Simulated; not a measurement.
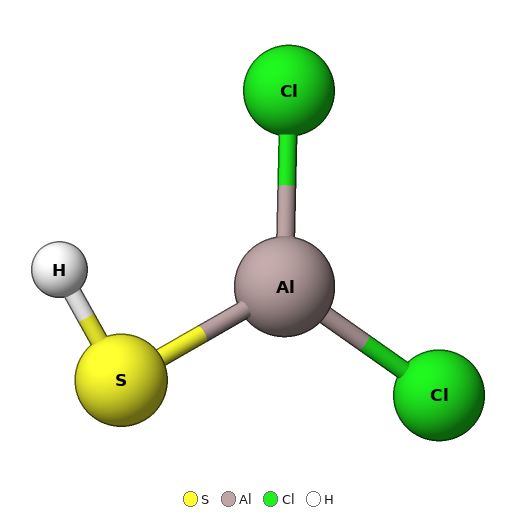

The picture shows a molecular structure as a ball-and-stick model.

The computed structure is the end point of a PBE0-D4/def2-TZVP optimisation. No frequency run is at hand to confirm it as a minimum.

Describe the molecule.

Formula AlCl₂HS. Its SMILES string is `[SH][Al]([Cl])[Cl]`. The point group is Cs. All atoms lie on one plane. Coordination: 1 S bent; 1 Al trigonal planar.

The PBE0-D4/def2-TZVP relaxation behind this (5 atoms in its input) needed 18 s (wall time) on 4 threads of Arm Neoverse N1. The host was shared, and the program was a development build.
